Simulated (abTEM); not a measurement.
# High-resolution microscope picture of ZnCo₃C along [110]

ZnCo₃C (space group Pm3̄m, No. 221); a = 3.743 Å. Simulated picture (abTEM, multislice) for a parallel beam of 200 keV electrons through 21 Å of crystal, with a spherical aberration of 10 µm and a 35 mrad aperture. Underfocus counts as positive. On the right, the intensity at the marked columns in five pictures at separate settings of the focus.

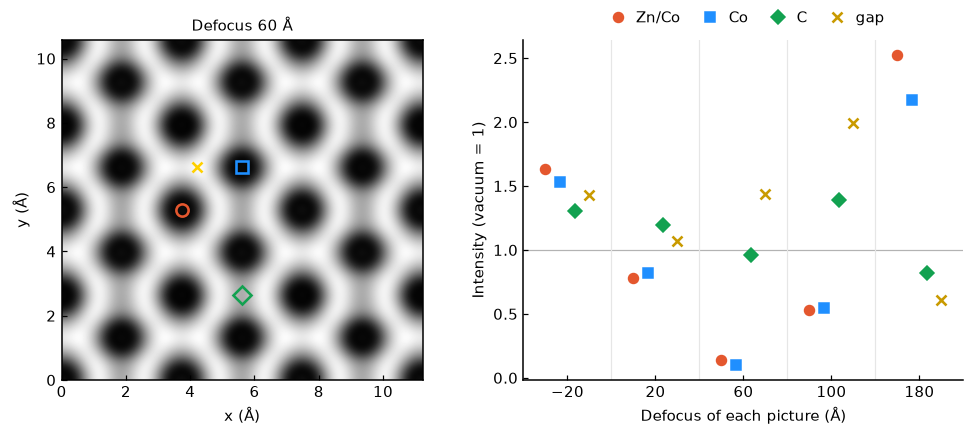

The Zn/Co column is dark at a defocus of 60 Å (0.14 of the vacuum level) and bright at 180 Å (2.52). Whether atoms look dark or bright is a matter of focus, which is why such pictures are read beside a simulation. In the picture shown, the darkest of these places is the Co column (0.10) and the brightest the gap (1.44). Whether ZnCo₃C takes this structure at room conditions isn't tested here.

Measured cost: 5 s on 1 thread of Arm Neoverse V2, shared host (abTEM, HRTEM image, ZnCo3C).
